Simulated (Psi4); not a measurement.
**Field calculation of AlPH6**

- system: AlPH6 (Al(PH3)H3)
- method: wB97X-D3(BJ)/6-311+G*, RKS, in an applied electric field (Psi4 1.11)

The geometry comes from this level: GFN2-xTB.

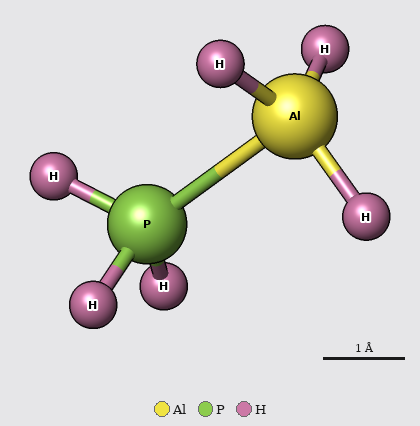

The structure (ball-and-stick view, seen at a tilt). Sticks mark near contacts. Bond lengths as drawn: Al–H 1.57 Å, Al–P 2.51 Å and H–P 1.38 Å.

Input (calc.in)
```
memory 1600 MB

molecule molecule1 {
  Al    -0.004720     0.010610    -1.471770
  P     -0.004240    -0.001220     1.038800
  H      0.670990     0.952590     1.777140
  H      0.509580    -1.071000     1.747700
  H     -1.162200     0.080150     1.789520
  H      1.557000    -0.010290    -1.624410
  H     -0.766580     1.371240    -1.623740
  H     -0.799830    -1.332080    -1.633240
  symmetry c1
  no_reorient
  no_com
}

set globals {
  basis 6-311+G*
  perturb_h true
  perturb_with dipole
  perturb_dipole [0.01, 0.0, 0.0]
}

e_tot = energy('wb97x-d3bj')
```

Run on 1 thread of AMD EPYC (Zen 3), 64 GiB of memory available, shared host.

Launch command:
```bash
psi4 -n 1 calc.in calc.out
```

What the program printed
```
Psi4 1.11 release

   => Loading Basis Set <=

    Name: 6-311+G*
    Role: ORBITAL
    Keyword: BASIS

   => WB97X-D3BJ: Empirical Dispersion <=

        s6 =       1.000000
        s8 =       0.264100
        a1 =       0.000000
        a2 =       5.495900

         ---------------------------------------------------------
                                   SCF
                              RKS Reference
                        1 Threads,   1525 MiB Core
         ---------------------------------------------------------

  ==> Geometry <==

    Molecular point group: c1
    Full point group: C1

    Geometry (in Angstrom), charge = 0, multiplicity = 1:

       Center              X                  Y                   Z               Mass
    ------------   -----------------  -----------------  -----------------  -----------------
         AL          -0.004720000000     0.010610000000    -1.471770000000    26.981538530000
         P           -0.004240000000    -0.001220000000     1.038800000000    30.973761998420
         H            0.670990000000     0.952590000000     1.777140000000     1.007825032230
         H            0.509580000000    -1.071000000000     1.747700000000     1.007825032230
         H           -1.162200000000     0.080150000000     1.789520000000     1.007825032230
         H            1.557000000000    -0.010290000000    -1.624410000000     1.007825032230
         H           -0.766580000000     1.371240000000    -1.623740000000     1.007825032230
         H           -0.799830000000    -1.332080000000    -1.633240000000     1.007825032230

  Running in c1 symmetry.

  Rotational constants: A =      1.46348  B =      0.14643  C =      0.14643 [cm^-1]
  Rotational constants: A =  43874.06752  B =   4389.94398  C =   4389.73921 [MHz]
  Nuclear repulsion =   87.774587193289179

  Charge       = 0
  Multiplicity = 1
  Electrons    = 34
  Nalpha       = 17
  Nbeta        = 17

  ==> Algorithm <==

  SCF Algorithm Type is DF.
  DIIS enabled.
  MOM disabled.
  Fractional occupation disabled.
  Guess Type is SAD.
  Energy threshold   = 1.00e-06
  Density threshold  = 1.00e-06
  Integral threshold = 1.00e-12

  ==> Primary Basis <==

  Basis Set: 6-311+G*
    Blend: 6-311+G*
    Number of shells: 46
    Number of basis functions: 78
    Number of Cartesian functions: 80
    Spherical Harmonics?: true
    Max angular momentum: 2

  ==> DFT Potential <==

   => LibXC <=

    Version 7.1.2

   => Composite Functional: WB97X-D3BJ <=

    wB97X-V with D3(BJ) instead of VV10 dispersion

    Deriv               =              1
    GGA                 =           TRUE
    Meta                =          FALSE

    Exchange Hybrid     =           TRUE
    MP2 Hybrid          =          FALSE

   => Exchange-Correlation Functionals <=

    1.0000   wB97X-V range-separated functional

   => Exact (HF) Exchange <=

    0.8330            HF,LR [omega = 0.3000]
    0.1670               HF

   => LibXC Density Thresholds  <==

    XC_HYB_GGA_XC_WB97X_V:  1.00E-14

   => Molecular Quadrature <=

    Radial Scheme          =       TREUTLER
    Pruning Scheme         =           NONE
    Nuclear Scheme         =       TREUTLER

    Blocking Scheme        =         OCTREE
    BS radius alpha        =              1
    Pruning alpha          =              1
    Radial Points          =             75
    Spherical Points       =            302
    Total Points           =         175264
    Total Blocks           =           1377
    Max Points             =            256
    Max Functions          =             77
    Weights Tolerance      =       1.00E-15

   => Loading Basis Set <=

    Name: (6-311+G* AUX)
    Role: JKFIT
    Keyword: DF_BASIS_SCF

  ==> Integral Setup <==

  DFHelper Memory: AOs need 0.065 GiB; user supplied 0.811 GiB.
  SCF_SUBTYPE=INCORE selected. In-core MEM_DF algorithm will be used.
  Using in-core AOs.

  ==> MemDFJK: Density-Fitted J/K Matrices <==

    J tasked:                   Yes
    K tasked:                   Yes
    wK tasked:                  Yes
    Omega:                3.000E-01
    Memory [MiB]:               830
    Algorithm:                 Core
    Schwarz Cutoff:           1E-12
    Mask sparsity (%):       3.1229
    Fitting Condition:        1E-10

   => Auxiliary Basis Set <=

  Basis Set: (6-311+G* AUX)
    Blend: HEAVY-AUG-CC-PVTZ-JKFIT
    Number of shells: 144
    Number of basis functions: 472
    Number of Cartesian functions: 570
    Spherical Harmonics?: true
    Max angular momentum: 4

  Cached 100.0% of DFT collocation blocks in 0.306 [GiB].

  Perturbing V by 0.010000 mu(x).
  Minimum eigenvalue in the overlap matrix is 1.4083819791E-03.
  Reciprocal condition number of the overlap matrix is 2.0677303684E-04.
    Using symmetric orthogonalization.

  ==> Pre-Iterations <==

  SCF Guess: Superposition of Atomic Densities via on-the-fly atomic UHF (no occupation information).

   -------------------------
    Irrep   Nso     Nmo
   -------------------------
     A         78      78
   -------------------------
    Total      78      78
   -------------------------

  ==> Iterations <==

                           Total Energy        Delta E     RMS |[F,P]|

   @DF-RKS iter SAD:  -586.84533478091055   -5.86845e+02   0.00000e+00
   @DF-RKS iter   1:  -587.36926440803518   -5.23930e-01   4.85103e-03 DIIS/ADIIS
   @DF-RKS iter   2:  -587.41415451917555   -4.48901e-02   2.24181e-03 DIIS/ADIIS
   @DF-RKS iter   3:  -587.41975263882853   -5.59812e-03   2.07250e-04 DIIS/ADIIS
   @DF-RKS iter   4:  -587.42010852354701   -3.55885e-04   4.89995e-05 DIIS
   @DF-RKS iter   5:  -587.42012957278678   -2.10492e-05   1.22409e-05 DIIS
   @DF-RKS iter   6:  -587.42013064973003   -1.07694e-06   3.80386e-06 DIIS
   @DF-RKS iter   7:  -587.42013071722852   -6.74985e-08   7.85672e-07 DIIS
  Energy and wave function converged.

  ==> Post-Iterations <==

   Electrons on quadrature grid:
      Ntotal   =   34.0000026078 ; deviation = 2.608e-06

    Orbital Energies [Eh]
    ---------------------

    Doubly Occupied:

       1A    -77.115472     2A    -56.009497     3A     -6.709631
       4A     -4.863275     5A     -4.862814     6A     -4.858869
       7A     -4.202647     8A     -2.751326     9A     -2.744988
      10A     -2.744224    11A     -0.839688    12A     -0.551451
      13A     -0.549637    14A     -0.545764    15A     -0.422923
      16A     -0.389545    17A     -0.378478

    Virtual:

      18A      0.014706    19A      0.038951    20A      0.062532
      21A      0.065571    22A      0.072071    23A      0.074731
      24A      0.085802    25A      0.094187    26A      0.099039
      27A      0.126044    28A      0.139814    29A      0.141374
      30A      0.155954    31A      0.206874    32A      0.241077
      33A      0.263837    34A      0.279900    35A      0.284801
      36A      0.320454    37A      0.332735    38A      0.339931
      39A      0.411354    40A      0.416906    41A      0.417373
      42A      0.494104    43A      0.503352    44A      0.521777
      45A      0.598406    46A      0.600933    47A      0.609205
      48A      0.706542    49A      0.735214    50A      0.753233
      51A      0.754986    52A      0.857887    53A      0.866257
      54A      0.906964    55A      0.912721    56A      0.915136
      57A      1.040167    58A      1.045164    59A      1.063356
      60A      1.643744    61A      1.644202    62A      1.757256
      63A      2.481133    64A      2.488934    65A      2.510953
      66A      2.586887    67A      2.604527    68A      2.682948
      69A      4.374309    70A      6.892557    71A      8.155431
      72A      8.156352    73A      8.175778    74A     13.944326
      75A     13.944639    76A     14.023333    77A    120.271630
      78A    162.970079

    Final Occupation by Irrep:
              A
    DOCC [    17 ]
    NA   [    17 ]
    NB   [    17 ]

  @DF-RKS Final Energy:  -587.42013071722852

   => Energetics <=

    Nuclear Repulsion Energy =             87.7745871932891788
    One-Electron Energy =                -987.1101528933833151
    Two-Electron Energy =                 344.4845876171090708
    DFT Exchange-Correlation Energy =     -32.5541164303839352
    Empirical Dispersion Energy =          -0.0150362038596385
    VV10 Nonlocal Energy =                  0.0000000000000000
    Total Energy =                       -587.4201307172285169

Computation Completed

Properties will be evaluated at   0.000000,   0.000000,   0.000000 [a0]

Properties computed using the SCF density matrix

 Multipole Moments:

 ------------------------------------------------------------------------------------
     Multipole            Electronic (a.u.)      Nuclear  (a.u.)        Total (a.u.)
 ------------------------------------------------------------------------------------

 L = 1.  Multiply by 2.5417464519 to convert [e a0] to [Debye]
 Dipole X            :         -0.2874330           -0.2192082           -0.5066413
 Dipole Y            :         -0.2143261            0.2083234           -0.0060027
 Dipole Z            :          7.4919590           -5.8922416            1.5997174
 Magnitude           :                                                    1.6780396

 ------------------------------------------------------------------------------------

	total time  =          9 seconds =       0.15 minutes

    Psi4 run time: 0:00:09.05
```

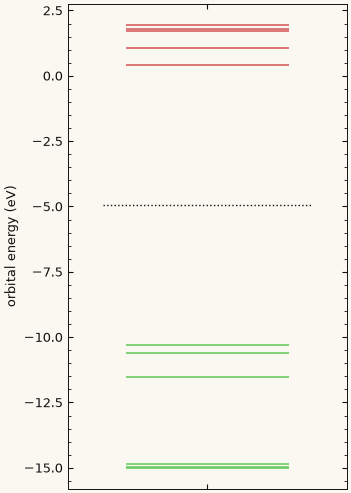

Orbital energies near the frontier; the dotted line parts filled from empty levels, and levels within 0.02 eV of each other stand side by side. Highest filled −10.30 eV, lowest empty 0.40 eV, 10.70 eV apart.

Summary

- outcome: converged
- total energy: −587.420131 hartree
- dispersion energy: −0.015036 hartree
- basis functions: 78
- HOMO: −10.30 eV
- LUMO: 0.40 eV
- dipole moment: 4.27 D
- wall time: 11 s
- peak memory: 0.58 GiB
